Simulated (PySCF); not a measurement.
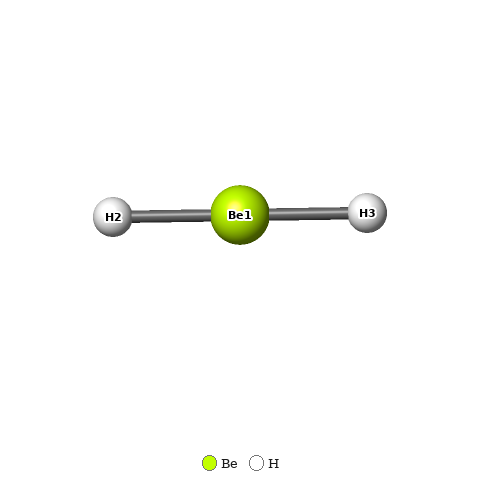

Structure of BeH₂, singlet.

Unscaled harmonic wavenumbers and double-harmonic intensities, PBE0/def2-TZVP with PySCF, isolated molecule. The structure is the lowest of the points that a search from linear and bent starts found. Degenerate modes count as one line, with their intensities summed. Lorentzian lines of 8 cm⁻¹ full width. Close modes add up in the curve.

Which lines are the most intense, and is the structure a minimum?

The most intense lines (point group D∞h) lie at 710.4 cm⁻¹ (631.8 km/mol, πu) and 2223.6 cm⁻¹ (241.2 km/mol, σu+). It has no imaginary mode, so it is a minimum.

```csv
cm⁻¹,km/mol,symmetry
710.4,631.8,πu (×2)
2006.6,0.0,σg+
2223.6,241.2,σu+
```

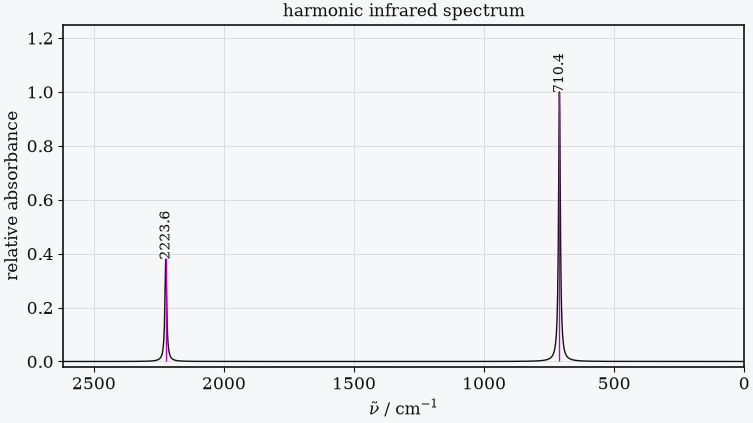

Cost: one of the runs behind this, made with PySCF (3 atoms in its input), needed 2.4 s on 2 threads of Arm Neoverse V1. The host was shared, so the time is rough.
